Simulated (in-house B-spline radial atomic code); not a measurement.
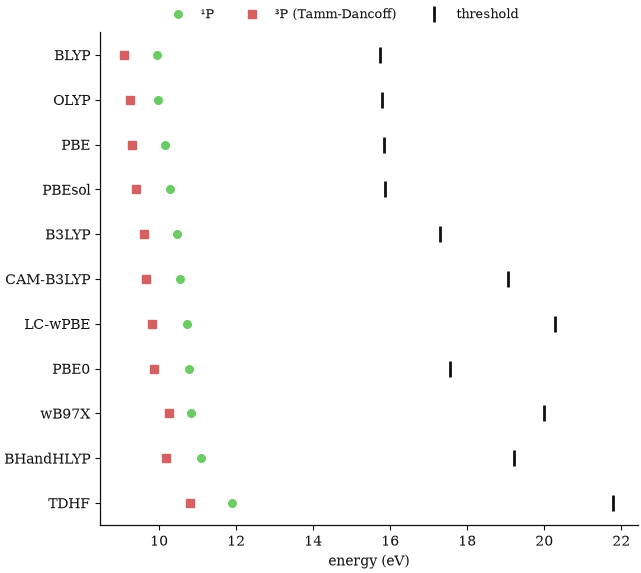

Au⁺ (Z = 79), configuration [Xe] 4f14 5d10. All runs are linear response, non-relativistic, without spin-orbit coupling, computed with an in-house B-spline radial code. The plot shows the lowest ¹P (full response) and ³P (Tamm-Dancoff) excitations, 5d→6p, by B3LYP, BHandHLYP, BLYP, CAM-B3LYP, LC-wPBE, OLYP, PBE, PBE0, PBEsol, TDHF and wB97X, with each method's ionisation threshold.

> How do the methods compare?

The ¹P energy runs from 9.94 eV (BLYP) to 11.9 eV (TDHF), the ³P energy from 9.10 eV (BLYP) to 10.8 eV (TDHF). The gap between the two (full singlet less Tamm-Dancoff triplet) is smallest for wB97X (0.584 eV) and largest for TDHF (1.08 eV). The thresholds spread from 15.7 eV to 21.8 eV. Relativity, absent here, matters at this nuclear charge. Spin-orbit splitting, absent here, is large and would split and mix these terms.

Timing: 11 timed runs behind this took 5 to 8.1 s of wall time each (median 6.5 s), on one thread of Intel Xeon Platinum 8559C (Emerald Rapids). The hosts were shared, so the times are rough.
